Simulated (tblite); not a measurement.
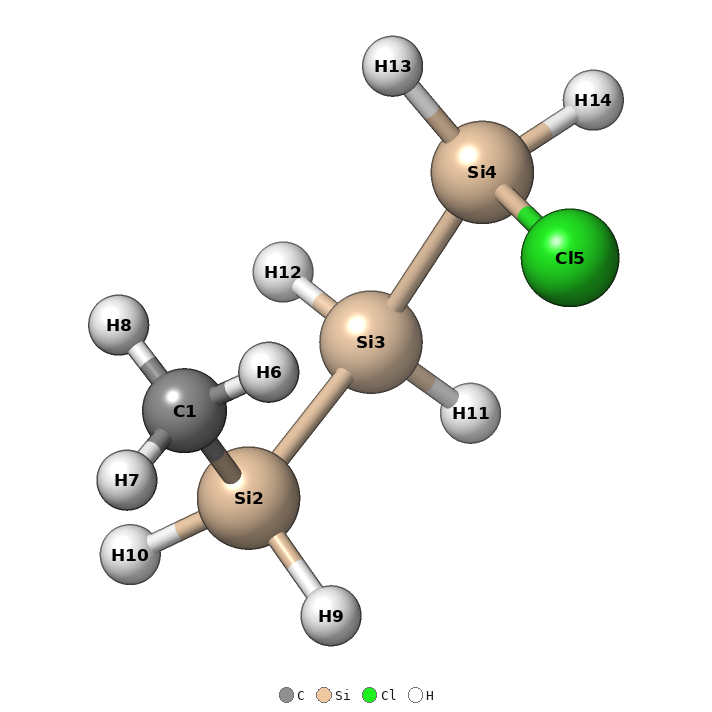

The atoms are numbered. The computed structure is the end point of a GFN2-xTB optimisation. A GFN2-xTB frequency run at this geometry shows a minimum.

List the bonds and their lengths.

| bond | length (Å) | order |
| --- | --- | --- |
| C1–Si2 | 1.900 | single |
| C1–H6 | 1.087 | single |
| C1–H7 | 1.086 | single |
| C1–H8 | 1.087 | single |
| Si2–Si3 | 2.328 | single |
| Si2–H9 | 1.470 | single |
| Si2–H10 | 1.471 | single |
| Si3–Si4 | 2.320 | single |
| Si3–H11 | 1.473 | single |
| Si3–H12 | 1.474 | single |
| Si4–Cl5 | 2.040 | single |
| Si4–H13 | 1.466 | single |
| Si4–H14 | 1.464 | single |

Cost: the GFN2-xTB harmonic vibrations run behind this (14 atoms in its input) took 0.56 s of wall time on one thread of Arm Neoverse V1, with a peak memory of 0.18 GiB. The host was shared with other jobs.
